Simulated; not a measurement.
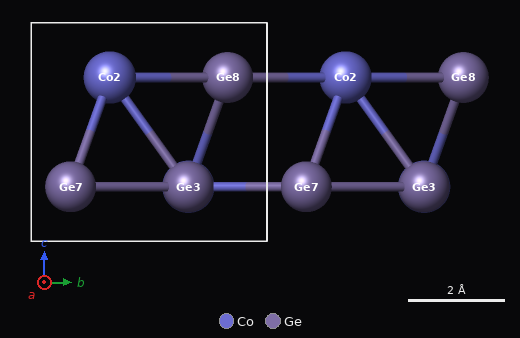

Solid CoGe3 (built on the Ni3Sn (D0_19)_194 type) (coarse preliminary run), before the relaxation. The picture is a ball-and-stick view of the cell of the calculation, repeated 1 × 2 × 1 with one cell outlined, seen along the a axis.

Case: Ni3Sn (D0_19) type (P6_3/mmc, No. 194).

Theory: DFT PBE, scalar-relativistic, plane waves, PAW.

Input file:
```yaml
crystal:
  lattice:
    - [5.6940062214, 0.0, 0.0]
    - [-2.8470031107, 4.931154037, 0.0]
    - [0.0, 0.0, 4.5703185341]
  atoms:
    - { symbol: Co, position: [0.3333333333, 0.6666666667, 0.25], spin: 0.8 }
    - { symbol: Co, position: [0.6666666667, 0.3333333333, 0.75], spin: 0.8 }
    - { symbol: Ge, position: [0.833, 0.666, 0.25] }
    - { symbol: Ge, position: [0.167, 0.833, 0.75] }
    - { symbol: Ge, position: [0.334, 0.167, 0.25] }
    - { symbol: Ge, position: [0.167, 0.334, 0.75] }
    - { symbol: Ge, position: [0.833, 0.167, 0.25] }
    - { symbol: Ge, position: [0.666, 0.833, 0.75] }
basis:
  ecutwfc: 420
kpoints:
  mp_grid: { grid: [6, 6, 4] }
hamiltonian:
  xc: pbe
scf:
  occupations: { method: gaussian, width: 0.1 }
  lower_state_search: "off"
output:
  forces: true
  stress: true
  eigenvalues: true
  populations: true
magnetization:
  spin_polarized: true
relax:
  adjacent_minimum: "off"
  f_tol: 0.04
  max_steps: 70
  cell: { stress_tol: 0.4 }
```

Command:
```bash
dft run input.yaml --threads 1 --pin off --max-ram 2560MiB --backend cpu --events-out ev --progress --plain --runs-dir out
```

Where does the relaxation end?

Answer. The largest moves relative to the cell, 0.084 Å, are those of Ge3, Ge4, Ge5, Ge6, Ge7 and Ge8. Ge3 goes along [−1 −2 0]. Co stays in place. The volume changes by +0.9 %, with a = b 5.694 → 5.682 Å (−0.2 %), c 4.570 → 4.631 Å (+1.3 %). Some distances before and after: Ge3–Ge5 2.841 → 2.690 Å, Co1–Ge4 2.813 → 2.788 Å, Co1–Ge3 2.847 → 2.842 Å. Among the angles between lasting bonds that change: Co2–Ge7–Co2 108.7° → 112.3°, Co1–Ge7–Co1 179.9° → 176.5°. The space group stays P6_3/mmc (No. 194). After 3 accepted moves (4 points after the start) the energy has fallen by 28.5 meV per atom. Largest force component: 0.78 eV/Å at the start, 0.033 eV/Å at the end. Pressure: 0.60 GPa at the start and 0.06 GPa at the end. The SCF was repeated once at an unchanged geometry on a basis and grid sized afresh for the cell, which shifted the energy by less than 0.05 meV per atom at most. The run took 3.6 min on 1 thread of Arm Neoverse V1, with other jobs on the host, peak memory 0.62 GiB.

The structure at the end:

```
Co Ge
1.0
     5.68184    0.00000    0.00000
    -2.84092    4.92062    0.00000
     0.00000    0.00000    4.63059
Co Ge
2 6
Cartesian
  0.0000 3.2804 1.1576
  2.8409 1.6402 3.4729
  2.8409 3.1934 1.1576
  -1.3451 4.0570 3.4729
  1.4958 0.8636 1.1576
  0.0000 1.7272 3.4729
  4.1860 0.8636 1.1576
  1.3451 4.0570 3.4729
```

After the run, drawn alike:

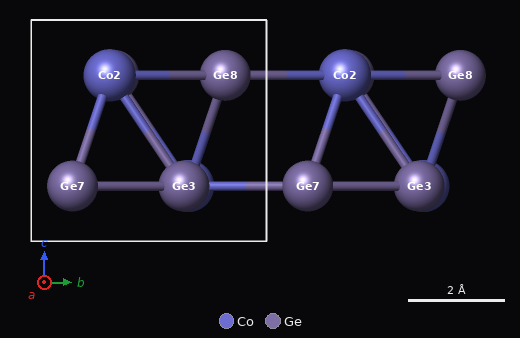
